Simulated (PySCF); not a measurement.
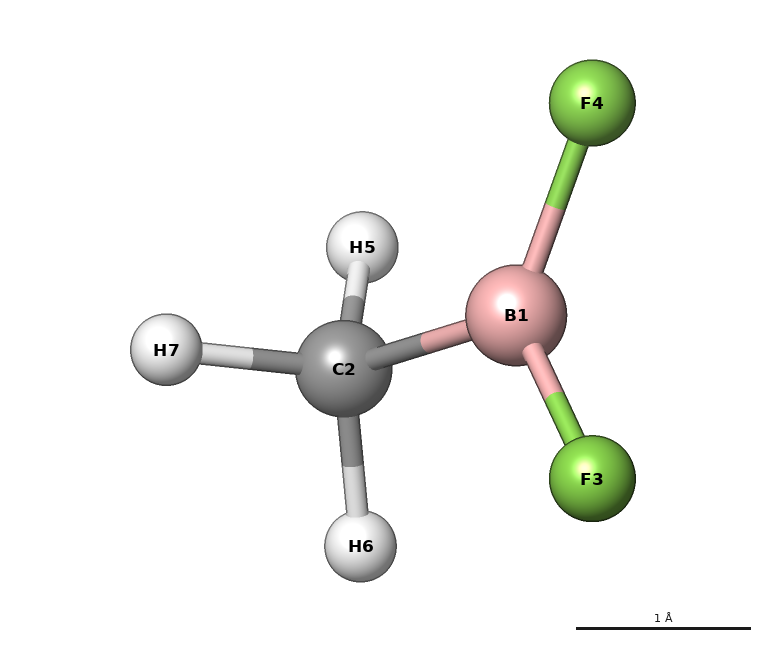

The view is orthographic, and the bar gives the scale. Computed geometry: PBE0-D4/def2-TZVP optimisation. No frequency run is at hand to confirm it as a minimum.

Reconstruct the coordinates (Å) as seen: x to the right, y up, z towards the viewer, origin at the mean of the atomic positions.

```xyz
7
CH3BF2
B    0.56   0.17   0.62
C   -0.43  -0.14  -0.53
F    1.00  -0.78   1.44
F    1.00   1.39   0.87
H   -0.33   0.56  -1.36
H   -0.34  -1.16  -0.89
H   -1.46  -0.03  -0.15
```

Timing: a run of the PBE0-D4/def2-TZVP relaxation behind this (7 atoms in its input) needed 28 s (wall time) on 4 threads of Arm Neoverse V2. The host was shared, so the time is rough.
